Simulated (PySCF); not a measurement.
# C2H4GeN2Si: core binding energies at several levels of theory, part 2 of 4

PySCF 2.14.0. Atoms count from 0. The steps go on from the part before.

## (5) Core holes by ΔSCF: PBE0, X2C

The job: settings as JSON, then the geometry in Å.

```
{"job": {"kind": "xps", "xc": "PBE0"}, "charge": 0, "multiplicity": 1}
N     -3.705904    -0.244238     0.592613
C     -2.691211     0.285155     0.403455
Si    -1.038384     1.062458     0.076335
Ge     0.480585    -0.743843    -0.267563
C      2.221438     0.068892    -0.408646
N      3.245548     0.606378    -0.492737
H     -1.160508     1.904057    -1.144108
H     -0.658509     1.866530     1.268355
H      0.527057    -1.707180     0.922680
H      0.225350    -1.481246    -1.586343
```

With the program's defaults for keys left out, this is: delta-SCF UKS PBE0, pcX-2 on the ionised atom, pcseg-1 elsewhere, spin-free X2C.

The log of the run:

```text
ground state, core basis on atom 0 (N), 152 functions
  cycle   1  E = -2571.52192841  |g| = 4.95e-01
  cycle   2  E = -2571.25214713  |g| = 1.19e+00
  cycle   3  E = -2571.58903464  |g| = 7.87e-02
  cycle   4  E = -2571.59063579  |g| = 3.27e-02
  cycle   5  E = -2571.59091060  |g| = 4.32e-03
  cycle   6  E = -2571.59090779  |g| = 4.63e-03
  cycle   7  E = -2571.59091345  |g| = 4.92e-04
  E(ground) = -2571.59355481 Eh
hole in N 1s of atom 0
  cycle   1  E = -2555.99772194  |g| = 1.85e+00
  cycle   2  E = -2550.74032068  |g| = 2.92e+00
  cycle   3  E = -2552.48921094  |g| = 2.23e+00
  cycle   4  E = -2556.62337489  |g| = 3.79e-01
  cycle   5  E = -2556.58581434  |g| = 5.46e-01
  cycle   6  E = -2556.70116301  |g| = 2.49e-02
  cycle   7  E = -2556.70140026  |g| = 1.73e-02
  cycle   8  E = -2556.70149688  |g| = 1.31e-02
  cycle   9  E = -2556.70158151  |g| = 3.85e-03
  cycle  10  E = -2556.70160005  |g| = 1.94e-03
  cycle  11  E = -2556.70160689  |g| = 1.06e-03
  cycle  12  E = -2556.70161029  |g| = 3.13e-04
  E(ion) = -2556.70426785 Eh   <S^2> = 0.7897   hole on atom = 1.000   binding energy = 405.158 eV
ground state, core basis on atom 1 (C), 152 functions
  cycle   1  E = -2571.58274932  |g| = 7.03e-02
  cycle   2  E = -2571.58088889  |g| = 1.01e-01
  cycle   3  E = -2571.58282164  |g| = 3.65e-02
  cycle   4  E = -2571.58311055  |g| = 1.91e-03
  cycle   5  E = -2571.58311380  |g| = 7.57e-04
  cycle   6  E = -2571.58311270  |g| = 1.28e-04
  E(ground) = -2571.58578739 Eh
hole in C 1s of atom 1
  cycle   1  E = -2560.31330285  |g| = 1.51e+00
  cycle   2  E = -2553.22159103  |g| = 2.80e+00
  cycle   3  E = -2550.50433448  |g| = 2.92e+00
  cycle   4  E = -2560.75570006  |g| = 3.97e-01
  cycle   5  E = -2560.76645347  |g| = 4.39e-01
  cycle   6  E = -2560.84067521  |g| = 1.79e-01
  cycle   7  E = -2560.85754330  |g| = 4.80e-02
  cycle   8  E = -2560.85862538  |g| = 3.22e-02
  cycle   9  E = -2560.85905400  |g| = 6.95e-03
  cycle  10  E = -2560.85911075  |g| = 3.45e-03
  cycle  11  E = -2560.85914698  |g| = 2.13e-03
  cycle  12  E = -2560.85916752  |g| = 6.27e-04
  cycle  13  E = -2560.85916789  |g| = 1.55e-04
  E(ion) = -2560.86183617 Eh   <S^2> = 0.7997   hole on atom = 1.000   binding energy = 291.814 eV
ground state, core basis on atom 2 (Si), 163 functions
  cycle   1  E = -2571.64282409  |g| = 2.08e-01
  cycle   2  E = -2571.64286702  |g| = 2.81e-02
  cycle   3  E = -2571.64277148  |g| = 3.19e-02
  cycle   4  E = -2571.64292526  |g| = 1.57e-02
  cycle   5  E = -2571.64298000  |g| = 1.02e-03
  cycle   6  E = -2571.64298006  |g| = 2.65e-04
  E(ground) = -2571.64580193 Eh
hole in Si 1s of atom 2
  cycle   1  E = -2502.72049995  |g| = 4.38e+00
  cycle   2  E = -2502.92824483  |g| = 2.01e+00
  cycle   3  E = -2503.15553900  |g| = 1.14e+00
  cycle   4  E = -2503.63441924  |g| = 6.24e-01
  cycle   5  E = -2503.79891976  |g| = 1.42e-01
  cycle   6  E = -2503.80905292  |g| = 3.43e-02
  cycle   7  E = -2503.80926093  |g| = 2.97e-02
  cycle   8  E = -2503.80964131  |g| = 3.99e-03
  cycle   9  E = -2503.80965108  |g| = 6.28e-04
  cycle  10  E = -2503.80965129  |g| = 1.78e-04
  E(ion) = -2503.81243754 Eh   <S^2> = 0.7520   hole on atom = 1.000   binding energy = 1845.840 eV
hole in Si 2p of atom 2
  cycle   1  E = -2567.33077836  |g| = 1.22e+00
  cycle   2  E = -2567.20202230  |g| = 1.09e+00
  cycle   3  E = -2567.48642296  |g| = 6.28e-01
  cycle   4  E = -2567.65834241  |g| = 1.49e-01
  cycle   5  E = -2567.66735160  |g| = 4.40e-02
  cycle   6  E = -2567.66844096  |g| = 1.16e-02
  cycle   7  E = -2567.66849032  |g| = 6.70e-03
  cycle   8  E = -2567.66851228  |g| = 1.10e-03
  cycle   9  E = -2567.66851283  |g| = 3.27e-04
  E(ion) = -2567.67124536 Eh   <S^2> = 0.7527   hole on atom = 1.002   binding energy = 108.153 eV
  2p3/2 = 107.915 eV   2p1/2 = 108.532 eV
ground state, core basis on atom 4 (C), 152 functions
  cycle   1  E = -2571.58462507  |g| = 6.10e-02
  cycle   2  E = -2571.58425883  |g| = 4.73e-02
  cycle   3  E = -2571.58420609  |g| = 5.02e-02
  cycle   4  E = -2571.58475079  |g| = 3.87e-03
  cycle   5  E = -2571.58475586  |g| = 6.71e-04
  cycle   6  E = -2571.58475378  |g| = 3.07e-04
  E(ground) = -2571.58729717 Eh
hole in C 1s of atom 4
  cycle   1  E = -2560.31807558  |g| = 1.51e+00
  cycle   2  E = -2553.20144777  |g| = 2.85e+00
  cycle   3  E = -2550.96434406  |g| = 2.87e+00
  cycle   4  E = -2560.78701393  |g| = 3.51e-01
  cycle   5  E = -2560.79465758  |g| = 3.93e-01
  cycle   6  E = -2560.85407068  |g| = 1.62e-01
  cycle   7  E = -2560.86741865  |g| = 3.91e-02
  cycle   8  E = -2560.86816213  |g| = 2.63e-02
  cycle   9  E = -2560.86845844  |g| = 6.30e-03
  cycle  10  E = -2560.86851078  |g| = 3.43e-03
  cycle  11  E = -2560.86855439  |g| = 1.95e-03
  cycle  12  E = -2560.86857082  |g| = 4.84e-04
  E(ion) = -2560.87119214 Eh   <S^2> = 0.8003   hole on atom = 1.000   binding energy = 291.600 eV
ground state, core basis on atom 5 (N), 152 functions
  cycle   1  E = -2571.59087972  |g| = 7.89e-02
  cycle   2  E = -2571.58955391  |g| = 8.63e-02
  cycle   3  E = -2571.59049063  |g| = 5.55e-02
  cycle   4  E = -2571.59115039  |g| = 1.99e-03
  cycle   5  E = -2571.59114766  |g| = 1.24e-03
  cycle   6  E = -2571.59114728  |g| = 2.57e-04
  E(ground) = -2571.59380019 Eh
hole in N 1s of atom 5
  cycle   1  E = -2556.00835967  |g| = 1.85e+00
  cycle   2  E = -2551.23994389  |g| = 2.91e+00
  cycle   3  E = -2554.54366709  |g| = 1.72e+00
  cycle   4  E = -2556.68929460  |g| = 1.85e-01
  cycle   5  E = -2556.66239704  |g| = 3.24e-01
  cycle   6  E = -2556.70958889  |g| = 5.96e-02
  cycle   7  E = -2556.71118061  |g| = 1.64e-02
  cycle   8  E = -2556.71133132  |g| = 6.32e-03
  cycle   9  E = -2556.71135585  |g| = 3.57e-03
  cycle  10  E = -2556.71137242  |g| = 1.74e-03
  cycle  11  E = -2556.71137849  |g| = 5.82e-04
  cycle  12  E = -2556.71137828  |g| = 1.83e-04
  E(ion) = -2556.71404570 Eh   <S^2> = 0.7881   hole on atom = 1.000   binding energy = 404.899 eV
```

Wall time 56 s (1 thread of Arm Neoverse V2, shared host); peak memory 0.7 GiB.

Binding energies by hole, beside the orbital energy of the ground state; the difference holds orbital relaxation and, for a density functional, its self-interaction error:

```csv
hole,stands for,environment,ΔSCF (eV; 2p as the shell's mean),−ε (eV),⟨S²⟩
N1s on N0,N0,nitrile nitrogen,405.16,392.4,0.790
C1s on C1,C1,nitrile carbon,291.81,279.7,0.800
Si1s on Si2,Si2,"silicon bonded to C, Ge, 2 H",1845.84,1808.4,0.752
Si2p on Si2,Si2,"silicon bonded to C, Ge, 2 H",108.12,101.3,0.753
C1s on C4,C4,nitrile carbon,291.60,279.6,0.800
N1s on N5,N5,nitrile nitrogen,404.90,392.1,0.788
```

With the spin-orbit splitting: Si2 2p3/2 107.92, 2p1/2 108.53 eV. The table gives each 2p level as the mean over the whole 2p shell (two parts 2p3/2, one part 2p1/2), which differs a little from the single hole in the log.

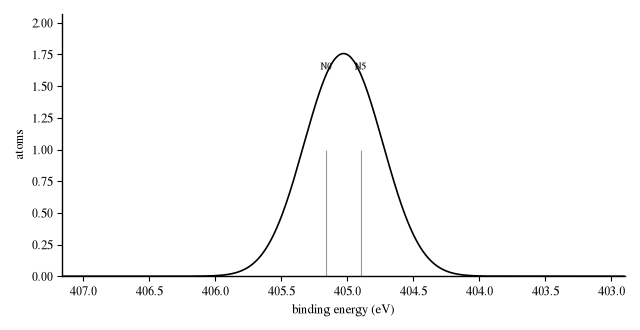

The N1s photoelectron lines, weighted by the number of atoms. Lines are broadened to a width of 0.60 eV (Gaussian).

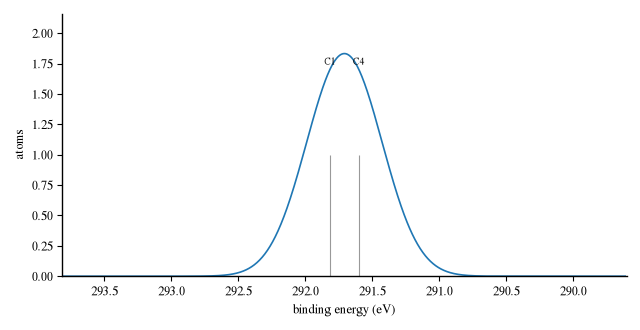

The C1s photoelectron lines, weighted by the number of atoms. Lines are broadened to a width of 0.60 eV (Gaussian).

## (6) X-ray photoelectron lines: PBE, X2C

Settings changed since step 5:

```diff
@@ -1,2 +1,2 @@
-{"job": {"kind": "xps", "xc": "PBE0"}, "charge": 0, "multiplicity": 1}
+{"job": {"kind": "xps", "xc": "PBE"}, "charge": 0, "multiplicity": 1}
 N     -3.705904    -0.244238     0.592613
```

Level: delta-SCF UKS PBE, pcX-2 on the ionised atom, pcseg-1 elsewhere, spin-free X2C.

The log of the run:

```text
ground state, core basis on atom 0 (N), 152 functions
  cycle   1  E = -2571.45968486  |g| = 5.01e-01
  cycle   2  E = -2570.94339737  |g| = 1.50e+00
  cycle   3  E = -2571.51234127  |g| = 2.40e-01
  cycle   4  E = -2571.52563331  |g| = 4.29e-02
  cycle   5  E = -2571.52620055  |g| = 7.37e-03
  cycle   6  E = -2571.52620533  |g| = 7.38e-03
  cycle   7  E = -2571.52621860  |g| = 2.16e-03
  cycle   8  E = -2571.52622078  |g| = 3.69e-04
  E(ground) = -2571.52989452 Eh
hole in N 1s of atom 0
  cycle   1  E = -2555.95035154  |g| = 1.86e+00
  cycle   2  E = -2548.88468923  |g| = 3.15e+00
  cycle   3  E = -2544.56962548  |g| = 3.04e+00
  cycle   4  E = -2556.08238540  |g| = 1.11e+00
  cycle   5  E = -2555.89810664  |g| = 1.31e+00
  cycle   6  E = -2556.60946351  |g| = 3.42e-01
  cycle   7  E = -2556.64634152  |g| = 1.40e-01
  cycle   8  E = -2556.65495273  |g| = 2.91e-02
  cycle   9  E = -2556.65549259  |g| = 1.06e-02
  cycle  10  E = -2556.65555985  |g| = 3.05e-03
  cycle  11  E = -2556.65556302  |g| = 1.16e-03
  cycle  12  E = -2556.65556563  |g| = 3.12e-04
  E(ion) = -2556.65927175 Eh   <S^2> = 0.7758   hole on atom = 1.000   binding energy = 404.650 eV
ground state, core basis on atom 1 (C), 152 functions
  cycle   1  E = -2571.51761028  |g| = 8.73e-02
  cycle   2  E = -2571.51066067  |g| = 1.84e-01
  cycle   3  E = -2571.51736742  |g| = 5.98e-02
  cycle   4  E = -2571.51815855  |g| = 7.51e-03
  cycle   5  E = -2571.51816946  |g| = 3.69e-03
  cycle   6  E = -2571.51817022  |g| = 4.92e-04
  E(ground) = -2571.52188511 Eh
hole in C 1s of atom 1
  cycle   1  E = -2560.26377186  |g| = 1.52e+00
  cycle   2  E = -2551.50026179  |g| = 3.24e+00
  cycle   3  E = -2550.19156615  |g| = 2.93e+00
  cycle   4  E = -2560.63511459  |g| = 5.97e-01
  cycle   5  E = -2560.22971507  |g| = 1.09e+00
  cycle   6  E = -2560.80185581  |g| = 1.53e-01
  cycle   7  E = -2560.81081339  |g| = 7.92e-02
  cycle   8  E = -2560.81237967  |g| = 6.50e-02
  cycle   9  E = -2560.81416007  |g| = 1.58e-02
  cycle  10  E = -2560.81430752  |g| = 2.73e-03
  cycle  11  E = -2560.81431214  |g| = 1.28e-03
  cycle  12  E = -2560.81431093  |g| = 4.13e-04
  E(ion) = -2560.81802140 Eh   <S^2> = 0.7758   hole on atom = 1.000   binding energy = 291.267 eV
ground state, core basis on atom 2 (Si), 163 functions
  cycle   1  E = -2571.57870059  |g| = 2.67e-01
  cycle   2  E = -2571.57867572  |g| = 4.35e-02
  cycle   3  E = -2571.57826039  |g| = 5.63e-02
  cycle   4  E = -2571.57855094  |g| = 4.03e-02
  cycle   5  E = -2571.57891102  |g| = 3.74e-03
  cycle   6  E = -2571.57891289  |g| = 8.87e-04
  cycle   7  E = -2571.57891148  |g| = 5.46e-04
  cycle   8  E = -2571.57890945  |g| = 7.50e-05
  E(ground) = -2571.58284092 Eh
hole in Si 1s of atom 2
  cycle   1  E = -2502.69233110  |g| = 4.42e+00
  cycle   2  E = -2498.90966266  |g| = 3.29e+00
  cycle   3  E = -2489.57194653  |g| = 3.69e+00
  cycle   4  E = -2503.20194657  |g| = 1.03e+00
  cycle   5  E = -2502.65021518  |g| = 1.50e+00
  cycle   6  E = -2503.72957344  |g| = 3.30e-01
  cycle   7  E = -2503.77681242  |g| = 1.59e-01
  cycle   8  E = -2503.78332489  |g| = 1.21e-01
  cycle   9  E = -2503.79008228  |g| = 3.95e-02
  cycle  10  E = -2503.79078141  |g| = 1.15e-02
  cycle  11  E = -2503.79085768  |g| = 2.21e-03
  cycle  12  E = -2503.79085707  |g| = 1.15e-03
  cycle  13  E = -2503.79085833  |g| = 3.99e-04
  E(ion) = -2503.79474044 Eh   <S^2> = 0.7515   hole on atom = 1.000   binding energy = 1844.608 eV
hole in Si 2p of atom 2
  cycle   1  E = -2567.27850319  |g| = 1.23e+00
  cycle   2  E = -2564.26994332  |g| = 2.31e+00
  cycle   3  E = -2566.66844595  |g| = 1.39e+00
  cycle   4  E = -2567.53056775  |g| = 4.04e-01
  cycle   5  E = -2567.58738188  |g| = 2.40e-01
  cycle   6  E = -2567.61734499  |g| = 6.08e-02
  cycle   7  E = -2567.61825564  |g| = 5.10e-02
  cycle   8  E = -2567.61943410  |g| = 1.39e-02
  cycle   9  E = -2567.61953789  |g| = 3.35e-03
  cycle  10  E = -2567.61954437  |g| = 1.08e-03
  cycle  11  E = -2567.61954513  |g| = 3.16e-04
  E(ion) = -2567.62335212 Eh   <S^2> = 0.7518   hole on atom = 1.002   binding energy = 107.743 eV
  2p3/2 = 107.500 eV   2p1/2 = 108.124 eV
ground state, core basis on atom 4 (C), 152 functions
  cycle   1  E = -2571.51933725  |g| = 7.71e-02
  cycle   2  E = -2571.51738974  |g| = 9.88e-02
  cycle   3  E = -2571.51781042  |g| = 8.92e-02
  cycle   4  E = -2571.51953380  |g| = 1.10e-02
  cycle   5  E = -2571.51957098  |g| = 3.27e-03
  cycle   6  E = -2571.51957179  |g| = 1.22e-03
  cycle   7  E = -2571.51957495  |g| = 1.74e-04
  E(ground) = -2571.52311067 Eh
hole in C 1s of atom 4
  cycle   1  E = -2560.26827172  |g| = 1.52e+00
  cycle   2  E = -2551.28086080  |g| = 3.25e+00
  cycle   3  E = -2550.06482482  |g| = 2.86e+00
  cycle   4  E = -2560.64221135  |g| = 6.03e-01
  cycle   5  E = -2560.21842132  |g| = 1.10e+00
  cycle   6  E = -2560.80992566  |g| = 1.49e-01
  cycle   7  E = -2560.81873960  |g| = 7.59e-02
  cycle   8  E = -2560.82135236  |g| = 4.50e-02
  cycle   9  E = -2560.82184141  |g| = 2.86e-02
  cycle  10  E = -2560.82221089  |g| = 3.72e-03
  cycle  11  E = -2560.82221806  |g| = 1.04e-03
  cycle  12  E = -2560.82221784  |g| = 2.98e-04
  E(ion) = -2560.82586926 Eh   <S^2> = 0.7773   hole on atom = 1.000   binding energy = 291.087 eV
ground state, core basis on atom 5 (N), 152 functions
  cycle   1  E = -2571.52603843  |g| = 9.92e-02
  cycle   2  E = -2571.52063583  |g| = 1.64e-01
  cycle   3  E = -2571.52456765  |g| = 9.35e-02
  cycle   4  E = -2571.52647363  |g| = 5.88e-03
  cycle   5  E = -2571.52647605  |g| = 4.28e-03
  cycle   6  E = -2571.52648196  |g| = 7.78e-04
  cycle   7  E = -2571.52648351  |g| = 8.73e-05
  E(ground) = -2571.53016948 Eh
hole in N 1s of atom 5
  cycle   1  E = -2555.96007331  |g| = 1.86e+00
  cycle   2  E = -2548.86334754  |g| = 3.19e+00
  cycle   3  E = -2544.84872926  |g| = 3.01e+00
  cycle   4  E = -2556.09517107  |g| = 1.11e+00
  cycle   5  E = -2555.90718545  |g| = 1.31e+00
  cycle   6  E = -2556.62314213  |g| = 3.22e-01
  cycle   7  E = -2556.65374636  |g| = 1.49e-01
  cycle   8  E = -2556.66362945  |g| = 2.66e-02
  cycle   9  E = -2556.66403682  |g| = 8.44e-03
  cycle  10  E = -2556.66407621  |g| = 2.21e-03
  cycle  11  E = -2556.66407991  |g| = 1.02e-03
  cycle  12  E = -2556.66408034  |g| = 3.66e-04
  E(ion) = -2556.66778730 Eh   <S^2> = 0.7746   hole on atom = 1.000   binding energy = 404.426 eV
```

Run time: 22 s. Hardware: 1 thread of Arm Neoverse V2, shared host; peak memory 0.59 GiB.

Binding energies by hole, beside the orbital energy of the ground state; the difference holds orbital relaxation and, for a density functional, its self-interaction error:

```csv
hole,stands for,environment,ΔSCF (eV; 2p as the shell's mean),−ε (eV),⟨S²⟩
N1s on N0,N0,nitrile nitrogen,404.65,381.4,0.776
C1s on C1,C1,nitrile carbon,291.27,270.3,0.776
Si1s on Si2,Si2,"silicon bonded to C, Ge, 2 H",1844.61,1785.2,0.751
Si2p on Si2,Si2,"silicon bonded to C, Ge, 2 H",107.71,95.7,0.752
C1s on C4,C4,nitrile carbon,291.09,270.3,0.777
N1s on N5,N5,nitrile nitrogen,404.43,381.1,0.775
```

With the spin-orbit splitting: Si2 2p3/2 107.50, 2p1/2 108.12 eV. The table gives each 2p level as the mean over the whole 2p shell (two parts 2p3/2, one part 2p1/2), which differs a little from the single hole in the log.

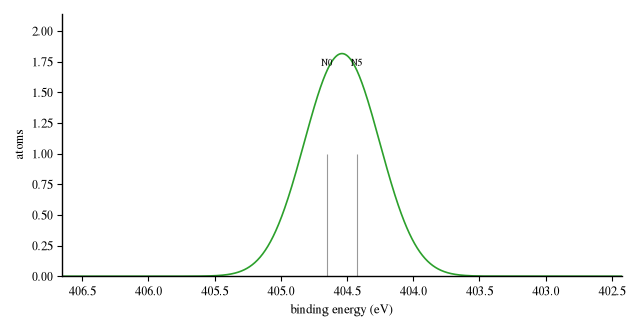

The N1s photoelectron lines, weighted by the number of atoms. Lines are broadened to a width of 0.60 eV (Gaussian).

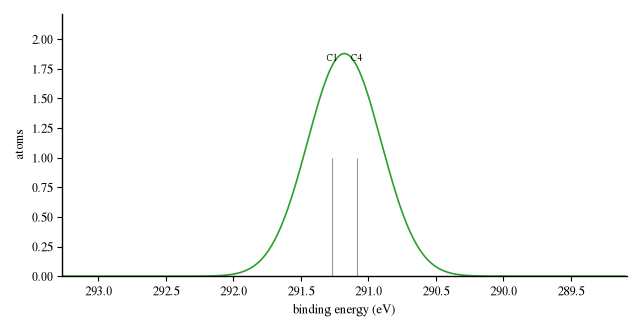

The C1s photoelectron lines, weighted by the number of atoms. Lines are broadened to a width of 0.60 eV (Gaussian).

(Continued in part 3 of 4.)
